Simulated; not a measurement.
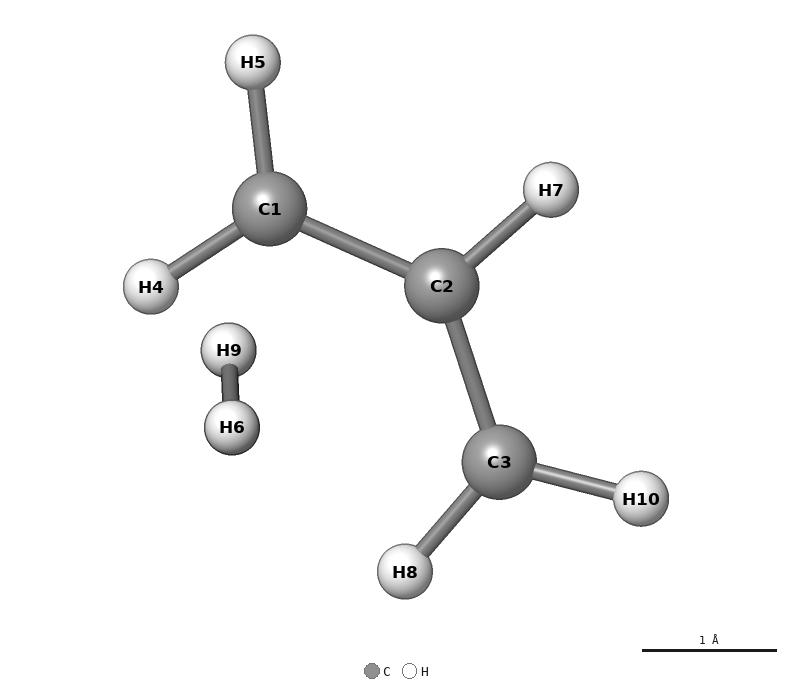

Atoms carry their numbers in the input. Charge −1, singlet. The geometry was computed by an optimisation with PBE-D4/def2-SVPD. No frequency run is at hand to confirm it as a minimum.

Give these bond angles: C2–C1–H4, C2–C1–H5, C1–C2–C3, C1–C2–H7, C3–C2–H7, C2–C3–H8, C2–C3–H10.

```json
{"angle": "C2–C1–H4", "degrees": "121.3"}
{"angle": "C2–C1–H5", "degrees": "120.6"}
{"angle": "C1–C2–C3", "degrees": "131.7"}
{"angle": "C1–C2–H7", "degrees": "114.0"}
{"angle": "C3–C2–H7", "degrees": "114.2"}
{"angle": "C2–C3–H8", "degrees": "121.9"}
{"angle": "C2–C3–H10", "degrees": "121.0"}
```

The run behind this (10 atoms in its input) took 26 s on 2 threads of Arm Neoverse V2. The host was shared, so the time is rough. The program was a development build.
